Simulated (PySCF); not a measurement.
## A study: C4H5B, SMILES `B1C=CC=C1`

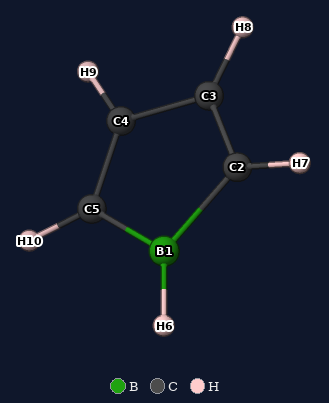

The molecule, with its atoms numbered as below. No frequency check shows the geometry to be a minimum.

Geometry (Å), atoms numbered from 1:

```
B1       0.0033    1.3315    0.0000
C2      -1.2288    0.3484    0.0000
C3      -0.7457   -0.8976    0.0000
C4       0.7418   -0.9005    0.0000
C5       1.2298    0.3436    0.0000
H6       0.0064    2.4965    0.0000
H7      -2.2847    0.5661    0.0000
H8      -1.3101   -1.8176    0.0000
H9       1.3026   -1.8227    0.0000
H10      2.2865    0.5571    0.0000
```

## 1. Bonding charge

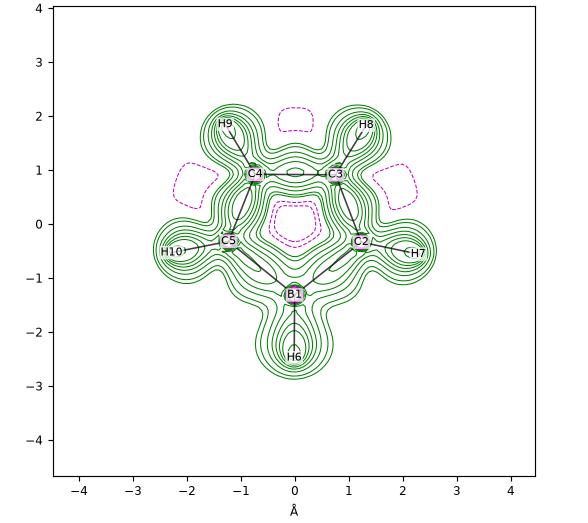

Deformation density (molecule less spherical, spin-averaged free atoms) in the molecular plane; contours at ±0.05 to ±0.8 e/Å³; solid green lines: gain, dashed magenta lines: loss.

Method: B3LYP/def2-SVPD; geometry: GFN2-xTB; program: PySCF.

**How much density has each bond in this plane gained at its critical point, relative to the free atoms?**

C4–H9 and C3–H8: +0.73 e/Å³ at the bond critical point (bond length 1.08 Å). C2–C3 and C4–C5: +0.70 e/Å³ at the bond critical point (bond length 1.34 Å). C2–H7 and C5–H10: +0.70 e/Å³ at the bond critical point (bond length 1.08 Å). C3–C4: +0.53 e/Å³ at the bond critical point (bond length 1.49 Å). B1–H6: +0.49 e/Å³ at the bond critical point (bond length 1.17 Å). B1–C5: +0.43 e/Å³ at the bond critical point (bond length 1.57 Å). B1–C2: +0.43 e/Å³ at the bond critical point (bond length 1.58 Å). In all, 2.5 electrons gather in the regions of gain relative to the promolecule.

## 2. Bond critical points

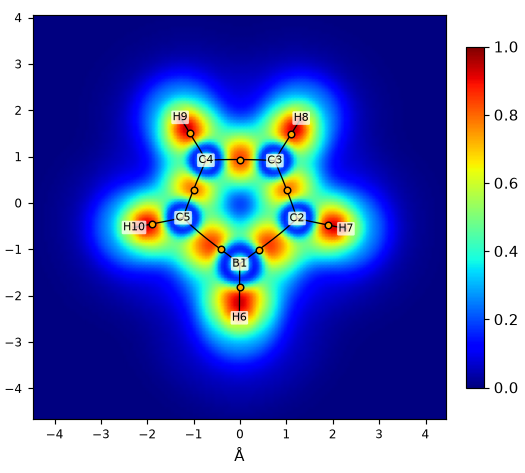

Localised orbital locator (LOL) in the molecular plane, with bond paths and bond critical points (dots).

**What values does LOL take at the bond critical points in this plane?**

C4–H9 and C3–H8: about 0.90; C2–H7 and C5–H10: about 0.89; C3–C4: about 0.84; C2–C3 and C4–C5: about 0.78; B1–H6: about 0.54; B1–C2: about 0.53; B1–C5: about 0.53. Values above 0.5 mark slow, localised electrons, as in shared pairs; low values at a critical point mark a polar or closed-shell contact whose critical point lies between the shells.

**Where along B1–C5 does the critical point lie?**

0.51 Å from B1 and 1.06 Å from C5.

## 3. Local ionisation energy

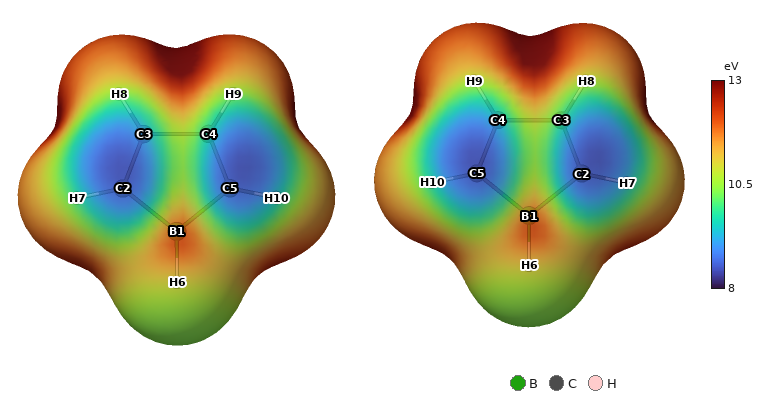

Average local ionisation energy on the surface of electron density 0.001 a.u. (back view left, front view right).

**Locate the minima of the map.**

The lowest value is 8.5 eV, off the C4–C5 bond (2.2 to 2.3 Å from its atoms), and at like points elsewhere. Further minima include 10.4 eV, 1.5 Å from H6. For comparison, the highest occupied orbital lies at −6.4 eV.

**What volume does the surface enclose, and what is the dipole moment?**

About 105 Å³; the dipole moment is 0.9 D.

## 4. In an electric field

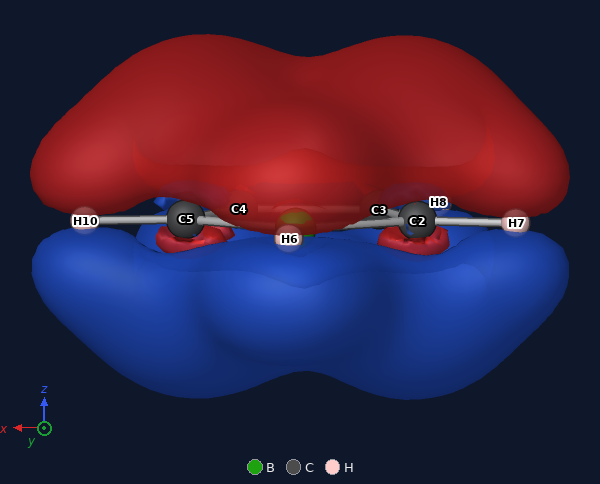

Change of the electron density in a uniform field of 0.26 V/Å, surfaces at ±0.0008 e/Å³ (blue: gain, red: loss).

Level of theory: PBE0/def2-SVPD (PySCF), at a geometry from GFN2-xTB.

**Along which Cartesian direction does the field point?**

Along +z: electrons gather on the −z side, against the field.

**How large is the response?**

The induced dipole is 0.48 D (along the field); α along this axis, from the fields in both directions, is 37 bohr³ (5.6 Å³).

**Which atoms gain and lose the most charge?**

Hardly any: no atom's Hirshfeld charge changes by as much as 0.002 e. The density shifts from one side of each atom to the other; 0.051 electrons are displaced in all.

Time and hardware: of two timed runs behind this (inputs of 10 atoms), the shorter took 12 s of wall time and the longer 28 s, on one thread of Arm Neoverse V2. The hosts were shared with other jobs, which can slow a run.
